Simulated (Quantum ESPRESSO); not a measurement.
**FeCo: orders under a distortion at fixed volume**

Wanted: the trend of the moments of FeCo with a distortion at fixed volume.

Method: PBE; plane waves with GBRV 1.5 PBE potentials, no spin-orbit coupling, in Quantum ESPRESSO 7.5.

### 1. The starting structure

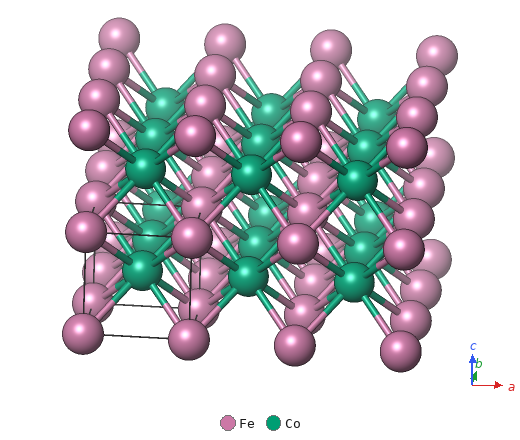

The cell as given, slightly off an axis (iron pink, cobalt teal). 3×3×2 cells are drawn. Some periodic images of atoms are drawn too.

The lattice constants were typed from memory of published values and not checked against a source.

### 2. Factor along z 0.8973, ferro ++

Lengths along Cartesian z scale by the factor and those normal to it by its inverse root. Atoms keep their fractional places. Seeded atoms are those given a starting moment.

pw.in

```
&CONTROL
  calculation = 'scf'
  prefix = 'pwscf'
  outdir = './tmp'
  pseudo_dir = './pseudo'
  disk_io = 'nowf'
  tprnfor = .true.
  tstress = .true.
/
&SYSTEM
  ibrav = 0
  celldm(1) = 8
  nat = 2
  ntyp = 2
  ecutwfc = 40
  ecutrho = 280
  nbnd = 26
  occupations = 'smearing'
  smearing = 'fd'
  degauss = 0.00367493
  nspin = 2
  starting_magnetization(1) = 0.175
  starting_magnetization(2) = 0.1176
/
&ELECTRONS
  conv_thr = 4d-09
  electron_maxstep = 150
  mixing_beta = 0.3
/
ATOMIC_SPECIES
Fe     55.8450 fe_pbe_v1.5.uspp.F.UPF
Co     58.9332 co_pbe_v1.2.uspp.F.UPF
CELL_PARAMETERS alat
   0.7124432671036    0.0000000000000    0.0000000000000
   0.0000000000000    0.7124432671036    0.0000000000000
   0.0000000000000    0.0000000000000    0.6055594532372
ATOMIC_POSITIONS crystal
Fe      0.0000000000    0.0000000000    0.0000000000
Co      0.5000000000    0.5000000000    0.5000000000
K_POINTS automatic
14 14 14 0 0 0
```

The run is started by

```sh
> OMP_NUM_THREADS=1 mpirun -n 4 pw.x -nk 4 -in pw.in > pw.out
```

What it wrote:

```text
Program PWSCF v.7.5 starts

     Message from routine setup:
     using ibrav=0 with symmetry is DISCOURAGED, use correct ibrav instead

     K-points division:     npool     =       4
     Subspace diagonalization in iterative solution of the eigenvalue problem:

     bravais-lattice index     =            0
     lattice parameter (alat)  =       8.0000  a.u.
     unit-cell volume          =     157.3719 (a.u.)^3
     number of atoms/cell      =            2
     number of atomic types    =            2
     number of electrons       =        33.00
     number of Kohn-Sham states=           26
     kinetic-energy cutoff     =      40.0000  Ry
     charge density cutoff     =     280.0000  Ry
     scf convergence threshold =      4.0E-09
     mixing beta               =       0.3000
     number of iterations used =            8  plain     mixing
     Exchange-correlation= SLA  PW   PBE  PBE
                           (   1   4   3   4   0   0   0)

     celldm(1)=   8.000000  celldm(2)=   0.000000  celldm(3)=   0.000000
     celldm(4)=   0.000000  celldm(5)=   0.000000  celldm(6)=   0.000000

     crystal axes: (cart. coord. in units of alat)
               a(1) = (   0.712443   0.000000   0.000000 )
               a(2) = (   0.000000   0.712443   0.000000 )
               a(3) = (   0.000000   0.000000   0.605559 )

     reciprocal axes: (cart. coord. in units 2 pi/alat)
               b(1) = (  1.403621  0.000000  0.000000 )
               b(2) = (  0.000000  1.403621  0.000000 )
               b(3) = (  0.000000  0.000000  1.651366 )

     PseudoPot. # 1 for Fe read from file:
     fe_pbe_v1.5.uspp.F.UPF
     Pseudo is Ultrasoft + core correction, Zval = 16.0

     PseudoPot. # 2 for Co read from file:
     co_pbe_v1.2.uspp.F.UPF
     Pseudo is Ultrasoft + core correction, Zval = 17.0

     atomic species   valence    mass     pseudopotential
     Fe               16.00    55.84500     Fe( 1.00)
     Co               17.00    58.93320     Co( 1.00)

     Starting magnetic structure
     atomic species   magnetization
     Fe              0.175
     Co              0.118

     16 Sym. Ops., with inversion, found

   Cartesian axes

     site n.     atom                  positions (alat units)
         1        Fe     tau(   1) = (   0.0000000   0.0000000   0.0000000  )
         2        Co     tau(   2) = (   0.3562216   0.3562216   0.3027797  )

     number of k points=   288  Fermi-Dirac smearing, width (Ry)=  0.0037

     Number of k-points >= 100: set verbosity='high' to print them.

     Dense  grid:    12405 G-vectors     FFT dimensions: (  32,  32,  25)

     Smooth grid:     5399 G-vectors     FFT dimensions: (  24,  24,  20)

     Check: negative core charge=   -0.000059
     Generating pointlists ...
     new r_m :   0.2425 (alat units)  1.9396 (a.u.) for type    1
     new r_m :   0.2425 (alat units)  1.9396 (a.u.) for type    2

     Initial potential from superposition of free atoms

     starting charge      31.0000, renormalised to      33.0000
     Starting wfcs are   26 randomized atomic wfcs

     Self-consistent Calculation

     iteration #  1     ecut=    40.00 Ry     beta= 0.30
     Davidson diagonalization with overlap
     ethr =  1.00E-02,  avg # of iterations =  3.7

     total energy              =    -540.66719173 Ry
     estimated scf accuracy    <      24.55069329 Ry

     total magnetization       =     1.23 Bohr mag/cell
     absolute magnetization    =     1.27 Bohr mag/cell

     iteration #  2     ecut=    40.00 Ry     beta= 0.30
     Davidson diagonalization with overlap
     ethr =  1.00E-02,  avg # of iterations =  3.0

     total energy              =    -547.27165532 Ry
     estimated scf accuracy    <      37.91628156 Ry

     total magnetization       =     0.74 Bohr mag/cell
     absolute magnetization    =     0.75 Bohr mag/cell

     [... further iterations left out ...]

     iteration # 25     ecut=    40.00 Ry     beta= 0.30
     Davidson diagonalization with overlap
     ethr =  1.13E-10,  avg # of iterations =  1.0

     total energy              =    -548.83463768 Ry
     estimated scf accuracy    <          4.4E-09 Ry

     total magnetization       =     4.46 Bohr mag/cell
     absolute magnetization    =     4.75 Bohr mag/cell

     iteration # 26     ecut=    40.00 Ry     beta= 0.30
     Davidson diagonalization with overlap
     ethr =  1.33E-11,  avg # of iterations =  2.0

     Magnetic moment per site  (integrated on atomic sphere of radius R)
     atom   1 (R=0.242)  charge= 14.3979  magn=  2.7772
     atom   2 (R=0.242)  charge= 15.5789  magn=  1.7978

     End of self-consistent calculation

     Number of k-points >= 100: set verbosity='high' to print the bands.

     the Fermi energy is    17.6465 ev

!    total energy              =    -548.83463769 Ry
     estimated scf accuracy    <          2.5E-09 Ry
     smearing contrib. (-TS)   =      -0.00091699 Ry
     internal energy E=F+TS    =    -548.83372070 Ry

     The total energy is F=E-TS. E is the sum of the following terms:
     one-electron contribution =    -278.99283811 Ry
     hartree contribution      =     158.93365815 Ry
     xc contribution           =     -61.91850901 Ry
     ewald contribution        =    -366.85603173 Ry

     total magnetization       =     4.46 Bohr mag/cell
     absolute magnetization    =     4.75 Bohr mag/cell

     convergence has been achieved in  26 iterations

     Forces acting on atoms (cartesian axes, Ry/au):

     atom    1 type  1   force =     0.00000000    0.00000000    0.00000000
     atom    2 type  2   force =     0.00000000    0.00000000    0.00000000

     Total force =     0.000000     Total SCF correction =     0.000000

     Computing stress (Cartesian axis) and pressure

          total   stress  (Ry/bohr**3)                   (kbar)     P=      -14.53
  -0.00056193   0.00000000   0.00000000          -82.66        0.00        0.00
   0.00000000  -0.00056193   0.00000000            0.00      -82.66        0.00
   0.00000000   0.00000000   0.00082756            0.00        0.00      121.74

=------------------------------------------------------------------------------=
   JOB DONE.
=------------------------------------------------------------------------------=
```

Elapsed: 1.8 min, on 4 MPI ranks of Intel Xeon at 2.70GHz, shared host; peak memory 0.43 GiB.

Spin moment in the atom's sphere by atom:

| atom | spin moment in the atom's sphere (μB) |
| --- | --- |
| Fe1 | 2.78 |
| Co2 | 1.80 |

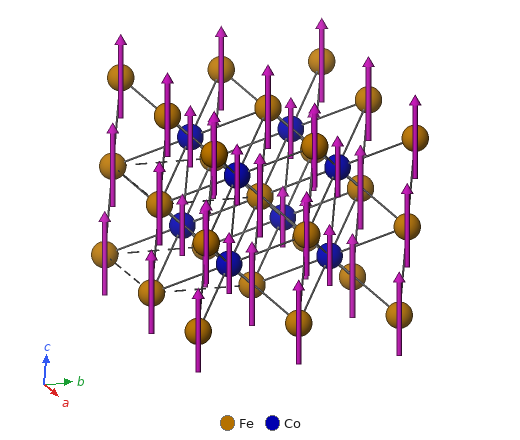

Spin moment in the atom's sphere as arrows, the longest 2.78 μB. Up and down stand for the sign. Arrows give size and sign along the axis of quantisation, drawn up and down the page. 2×2×2 cells are drawn. Some periodic images of atoms are drawn too.

Numbers from this step:

```yaml
smearing_term_ts: 0.01248 eV
pressure: -1.453 GPa
magnetization: 4.457 μB
absolute_magnetization: 4.748 μB
final_state: ferromagnetic
```

### 3. Factor along z 0.8973, no spin polarisation

Changes to pw.in since step 2:

```diff
@@ -16,3 +16,3 @@
   ecutrho = 280
-  nbnd = 26
+  nbnd = 24
   occupations = 'smearing'
@@ -20,5 +20,2 @@
   degauss = 0.00367493
-  nspin = 2
-  starting_magnetization(1) = 0.175
-  starting_magnetization(2) = 0.1176
 /
```

What it wrote:

```text
     [... lines left out ...]
Program PWSCF v.7.5 starts
     [... lines left out ...]
     number of atoms/cell      =            2
     [... lines left out ...]
     number of electrons       =        33.00
     number of Kohn-Sham states=           24
     kinetic-energy cutoff     =      40.0000  Ry
     charge density cutoff     =     280.0000  Ry
     scf convergence threshold =      4.0E-09
     [... lines left out ...]
     16 Sym. Ops., with inversion, found
     [... lines left out ...]
     number of k points=   288  Fermi-Dirac smearing, width (Ry)=  0.0037
     [... lines left out ...]
     iteration # 21     ecut=    40.00 Ry     beta= 0.30
     [... lines left out ...]
     the Fermi energy is    17.1740 ev
!    total energy              =    -548.75760923 Ry
     estimated scf accuracy    <          3.0E-09 Ry
     smearing contrib. (-TS)   =      -0.00432798 Ry
     [... lines left out ...]
     convergence has been achieved in  21 iterations
     [... lines left out ...]
     Total force =     0.000000     Total SCF correction =     0.000000
     [... lines left out ...]
          total   stress  (Ry/bohr**3)                   (kbar)     P=     -209.26
     [... lines left out ...]
```

Elapsed: 40 s, on 4 MPI ranks; peak memory 0.33 GiB; 2.7 min of CPU time.

Numbers from this step:

```
smearing term TS : 0.05889 eV
pressure         : -20.93 GPa
final state      : non-magnetic (no spin polarisation)
```

### 4. Factor along z 1.2811, ferro ++

Changes to pw.in since step 3:

```diff
@@ -16,3 +16,3 @@
   ecutrho = 280
-  nbnd = 24
+  nbnd = 26
   occupations = 'smearing'
@@ -20,2 +20,5 @@
   degauss = 0.00367493
+  nspin = 2
+  starting_magnetization(1) = 0.175
+  starting_magnetization(2) = 0.1176
 /
@@ -30,5 +33,5 @@
 CELL_PARAMETERS alat
-   0.7124432671036    0.0000000000000    0.0000000000000
-   0.0000000000000    0.7124432671036    0.0000000000000
-   0.0000000000000    0.0000000000000    0.6055594532372
+   0.5962489192237    0.0000000000000    0.0000000000000
+   0.0000000000000    0.5962489192237    0.0000000000000
+   0.0000000000000    0.0000000000000    0.8645739613754
 ATOMIC_POSITIONS crystal
```

What it wrote:

```text
     [... lines left out ...]
Program PWSCF v.7.5 starts
     [... lines left out ...]
     number of atoms/cell      =            2
     [... lines left out ...]
     number of electrons       =        33.00
     number of Kohn-Sham states=           26
     kinetic-energy cutoff     =      40.0000  Ry
     charge density cutoff     =     280.0000  Ry
     scf convergence threshold =      4.0E-09
     [... lines left out ...]
     16 Sym. Ops., with inversion, found
     [... lines left out ...]
     number of k points=   288  Fermi-Dirac smearing, width (Ry)=  0.0037
     [... lines left out ...]
     iteration # 22     ecut=    40.00 Ry     beta= 0.30
     [... lines left out ...]
     Magnetic moment per site  (integrated on atomic sphere of radius R)
     atom   1 (R=0.246)  charge= 14.4925  magn=  2.6284
     atom   2 (R=0.246)  charge= 15.6476  magn=  1.7145
     [... lines left out ...]
     the Fermi energy is    17.3759 ev
!    total energy              =    -548.82871582 Ry
     estimated scf accuracy    <          3.7E-09 Ry
     smearing contrib. (-TS)   =      -0.00135377 Ry
     [... lines left out ...]
     total magnetization       =     4.21 Bohr mag/cell
     absolute magnetization    =     4.52 Bohr mag/cell
     convergence has been achieved in  22 iterations
     [... lines left out ...]
     Total force =     0.000000     Total SCF correction =     0.000000
     [... lines left out ...]
          total   stress  (Ry/bohr**3)                   (kbar)     P=      -44.36
     [... lines left out ...]
```

Wall time 58 s (4 MPI ranks); peak memory 0.43 GiB; 3.8 min of CPU time.

This step gave:

| Item | Value |
| --- | --- |
| smearing term TS | 0.01842 eV |
| pressure | -4.436 GPa |
| magnetization | 4.215 μB |
| absolute magnetization | 4.522 μB |
| final state | ferromagnetic |
| largest moment | 2.628 μB |

### 5. All points

The runs not shown differ from these in the moved quantity alone.

States, by row:

| tetragonal | ferro ++ | no spin polarisation |
| --- | --- | --- |
| 0.8973 | ferromagnetic | non-magnetic |
| 0.9459 | ferromagnetic | non-magnetic |
| 1 | ferromagnetic | non-magnetic |
| 1.046 | ferromagnetic | non-magnetic |
| 1.091 | ferromagnetic | non-magnetic |
| 1.135 | ferromagnetic | non-magnetic |
| 1.179 | ferromagnetic | non-magnetic |
| 1.222 | ferromagnetic | non-magnetic |
| 1.26 | ferromagnetic | non-magnetic |
| 1.281 | ferromagnetic | non-magnetic |

Table of largest site moment, ferro ++ by tetragonal:

| tetragonal (factor) | largest site moment, ferro ++ (μB) |
| --- | --- |
| 0.897 | 2.78 |
| 0.946 | 2.82 |
| 1.000 | 2.84 |
| 1.046 | 2.84 |
| 1.091 | 2.80 |
| 1.135 | 2.77 |
| 1.179 | 2.74 |
| 1.222 | 2.69 |
| 1.260 | 2.64 |
| 1.281 | 2.63 |

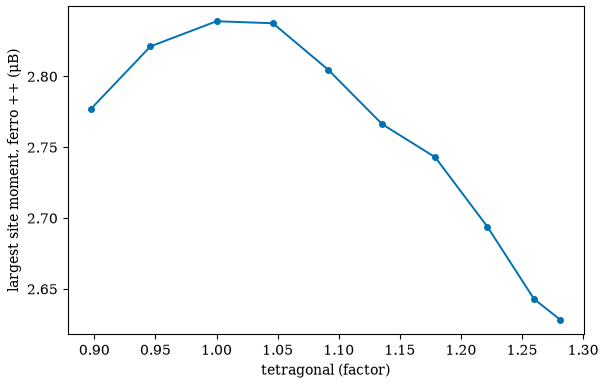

Largest site moment, ferro ++ against tetragonal.

Table of energy less that of the parallel start, no spin polarisation by tetragonal:

| tetragonal (factor) | energy less that of the parallel start, no spin polarisation (meV a seeded atom) |
| --- | --- |
| 0.897 | 524 |
| 0.946 | 610 |
| 1.000 | 657 |
| 1.046 | 622 |
| 1.091 | 536 |
| 1.135 | 441 |
| 1.179 | 363 |
| 1.222 | 310 |
| 1.260 | 287 |
| 1.281 | 283 |

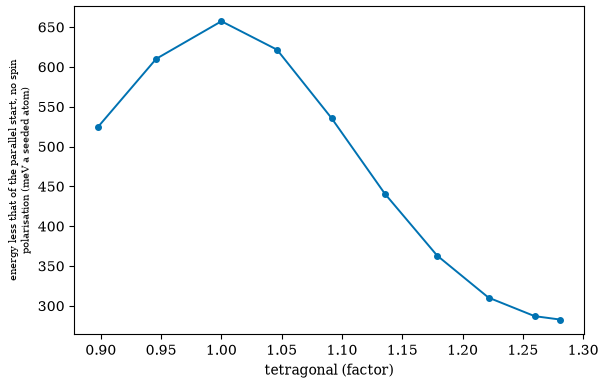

Energy less that of the parallel start, no spin polarisation against tetragonal.

The energy over the lowest by tetragonal; values in meV an atom:

| tetragonal (factor) | ferro ++ | no spin polarisation |
| --- | --- | --- |
| 0.897 | 81.8 | 606 |
| 0.946 | 22.2 | 632 |
| 1.000 | 0 | 657 |
| 1.046 | 11.5 | 633 |
| 1.091 | 39.5 | 575 |
| 1.135 | 69.6 | 510 |
| 1.179 | 92.8 | 456 |
| 1.222 | 109 | 420 |
| 1.260 | 118 | 405 |
| 1.281 | 122 | 405 |

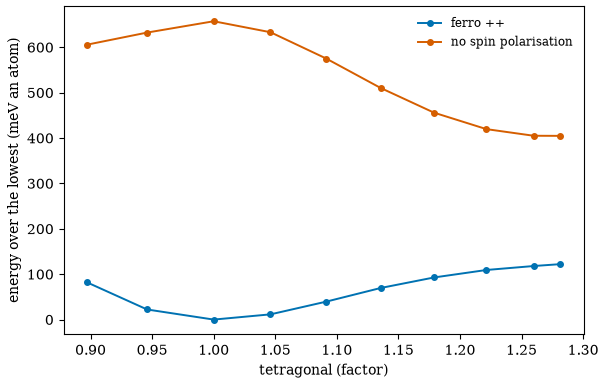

Energy over the lowest against tetragonal.

### 6. Outcome

```
moment, parallel start       : 2.63 to 2.84 μB
states met from these starts : ferromagnetic
```

**Reading.** The moment of the parallel start goes from 2.78 μB at 0.8973 to 2.63 μB at 1.2811, by way of 2.84 μB. The net moment of the cell goes from 4.46 to 4.21 μB. The radius of the spheres follows the nearest distance, so part of the change of the site moments is the spheres'. Only a parallel start was run beside the spinless one, so opposed or spiral orders, which may lie lower, are not probed.

[Logs and program files are shortened in this print: banners, set-up blocks, solver, clock and traceback lines can be left out without a mark of their own.]

[Logs are printed without paths, hosts, clocks, repeated set-up lines and the standing remarks that a program may print on its own settings, such as how far it seeks lower states.]

[Hosts, paths, dates, database ids (printed as entryN), source tags and the programs' standing remarks are cut or masked in the printed files.]

[Where a cell is said to come from a database of computed structures, the database is the Materials Project.]
